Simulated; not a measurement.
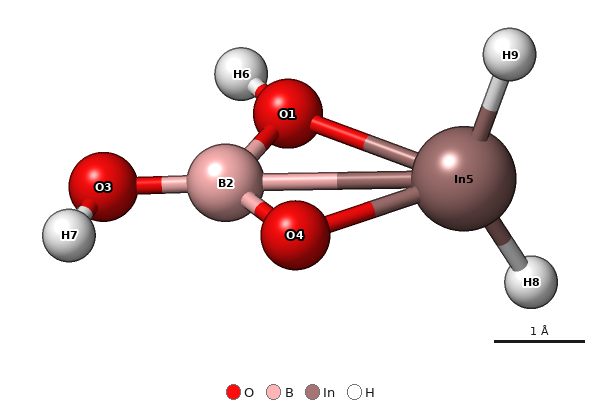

**Figure 1.** The structure (ball-and-stick view, seen at a tilt; atoms are numbered from 1 in the order of the input). Sticks mark near contacts. Bond lengths as drawn: B–In 2.67 Å, B–O 1.33 to 1.42 Å, H–In 1.71 Å, H–O 0.96 Å and In–O 2.08 to 2.43 Å.

# Run report: InBH4O3 (charge −1), single-point calculation

The run: single-point calculation of InBH4O3, charge −1, multiplicity 2. Method and program: UKS wB97X-D/def2-TZVPD.

The geometry comes from this level: PBE0-D4/def2-TZVP.

Input file:
```yaml
crystal:
  periodic: [false, false, false]
  atoms:
    - {symbol: O, position_ang: [-0.474864, 0.861670, 0.541054]}
    - {symbol: B, position_ang: [0.477680, -0.173201, 0.713016]}
    - {symbol: O, position_ang: [1.101614, -0.243181, 1.928506]}
    - {symbol: O, position_ang: [0.639505, -0.951942, -0.351568]}
    - {symbol: In, position_ang: [-0.702699, -0.096112, -1.685791]}
    - {symbol: H, position_ang: [-0.624869, 1.448901, 1.284308]}
    - {symbol: H, position_ang: [1.726868, -0.970629, 1.954225]}
    - {symbol: H, position_ang: [-2.209902, -0.897571, -1.662448]}
    - {symbol: H, position_ang: [0.066667, 1.022065, -2.721313]}
basis:
  gaussian: {orbitals: def2-TZVPD}
total_charge: -1
magnetization: {spin_polarized: true, initial_magnetization: 1}
hamiltonian: {xc: {name: wB97X-D}}
output: {forces: true}
```

Launched with:
```bash
dft run in.yaml --threads 4 --pin off --events-out ev --progress --plain --max-ram 10444MiB
```

Output:
```
Error: YAML parse error: error: line 17 column 19: hamiltonian.xc: no functional is named "wB97X-D"; the names, which are not case-sensitive, are SVWN5, SPW92, PBE, PBE0, PBEsol, revPBE, revPBE0, RPBE, rPW86-PBE, HSE06, wPBEh, LC-wPBE, HISS, HF, BLYP, B3LYP, B3LYP5, BHLYP, CAM-B3LYP, r2SCAN, r2SCANh, r2SCAN0, r2SCAN50, B97, wB97, wB97X, wB97X-V, B97M-V, wB97M-V, B2PLYP, B2GP-PLYP, PBE0-DH, PBE-QIDH
  --> <input>:17:19
   |
15 | total_charge: -1
16 | magnetization: {spin_polarized: true, initial_magnetization: 1}
17 | hamiltonian: {xc: {name: wB97X-D}}
   |                   ^ hamiltonian.xc: no functional is named "wB97X-D"; the names, which are not case-sensitive, are SVWN5, SPW92, PBE, PBE0, PBEsol, revPBE, revPBE0, RPBE, rPW86-PBE, HSE06, wPBEh, LC-wPBE, HISS, HF, BLYP, B3LYP, B3LYP5, BHLYP, CAM-B3LYP, r2SCAN, r2SCANh, r2SCAN0, r2SCAN50, B97, wB97, wB97X, wB97X-V, B97M-V, wB97M-V, B2PLYP, B2GP-PLYP, PBE0-DH, PBE-QIDH
18 | output: {forces: true}
   |
```

What the run reported:

- outcome: refused by the program
- hardware: 4 threads of Arm Neoverse V2, 23 GiB of memory available, shared host

What went wrong:

This input holds a deliberate fault: method. The program refused the input: “YAML parse error: error: line 17 column 19: hamiltonian.xc: no functional is named "wB97X-D" …”

Cost: the run behind this (9 atoms in its input) lasted 0.05 s of wall time on 4 threads of Arm Neoverse V2. The machine was shared, so the time is rough. The program was a development build.
